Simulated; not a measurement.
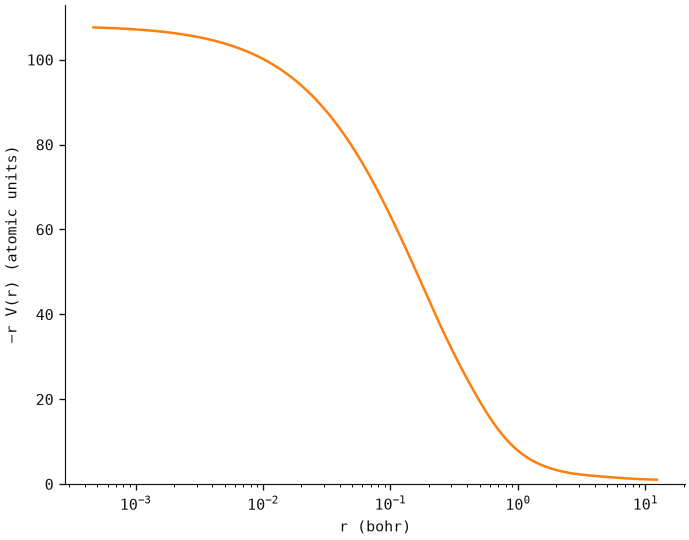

System: the hassium ion Hs⁺, configuration [Rn] 5f14 6d5 7p2 (high spin). Theory: scalar-relativistic Kohn-Sham, LDA (Slater exchange, Perdew-Wang correlation), spin-polarised, spherical densities, point nucleus (computed with the in-house radial solver).

```
Z 108
configuration [Rn] 5f14 6d5 7p2
relativity scalar-relativistic
functional lda,pw
spin polarised
nucleus point
c 137.035999084
```

The run was one of a batch (task.json lists them), launched with:
```bash
python run_ks.py task.json out
```

The plot shows the screened charge −r V(r) of the Kohn-Sham potential of spin up.

Read the plot.

Close to the nucleus it reaches 108, near the nuclear charge 108. It falls through 54.5, midway between the nuclear and the ionic charge, at r = 0.14 bohr, and stands at 1.04 at the end of the plot (r = 12 bohr); the net charge is +1. The exact potential would level off one unit above the net charge.

Run time: the run behind this took 0.51 s on one thread (processor not recorded).
